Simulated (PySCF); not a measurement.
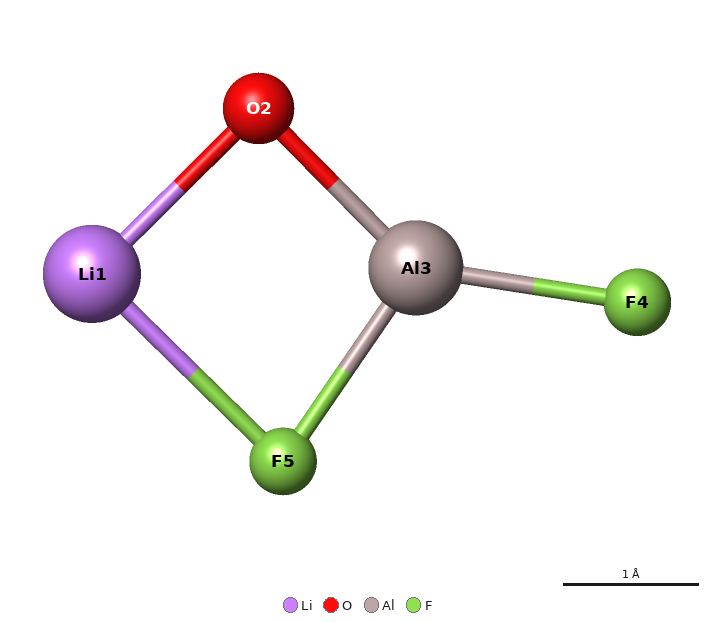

Orthographic view with a scale bar. Computed geometry: PBE-D4/def2-SVP optimisation. No frequency run is at hand to confirm it as a minimum.

Give an XYZ file in the frame of the picture: x to the right, y up, z towards the viewer, origin at the mean of the atomic positions.

```xyz
5
AlLiOF2
Li  -1.82   0.07  -0.02
O   -0.59   1.30   0.12
Al   0.58   0.11   0.02
F    2.23  -0.14  -0.01
F   -0.40  -1.33  -0.12
```

The calculation behind this (5 atoms in its input) needed 13 min on 2 threads of AMD EPYC 7B13. The host was shared, so the time is rough.
